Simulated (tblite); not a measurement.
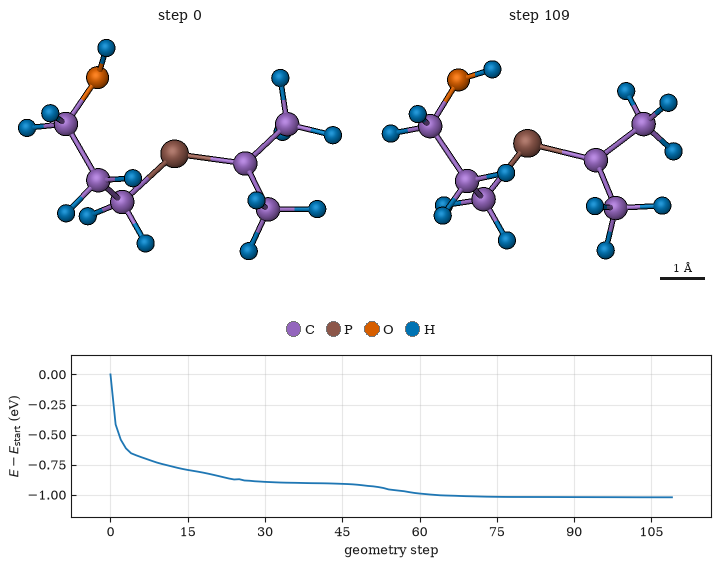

First and last geometry of a relaxation of C6H13OP, with the history of the run. A ball-and-stick model, seen at a tilt.

These are results of tblite, GFN2-xTB geometry optimisation, gas phase, not measurements. 

**Read the history and describe the run.**

It converged. The energy falls by 1.021 eV in 109 geometry steps. An H atom moves most after the best rigid fit: 1.08 Å. By element the largest moves are H 1.08 Å, P 0.36 Å, C 0.29 Å, O 0.08 Å. Some distances before and after: C–H 1.141 → 1.088 Å, C–P 1.833 → 1.878 Å, C–C 1.491 → 1.527 Å, C–H 1.124 → 1.091 Å. Bond angles that change, for instance: C–P–C 119.6° → 102.7°, C–C–P 122.7° → 127.9°, P–C–H 111.4° → 106.4°. Among other motions, groups turn about C–C by about 55°, C–O by about 45°.

Timing: the GFN2-xTB geometry optimisation behind this (21 atoms in its input) took 0.96 s of wall time on one thread of Intel Xeon Platinum 8375C, with a peak memory of 0.18 GiB. The host was shared with other jobs.
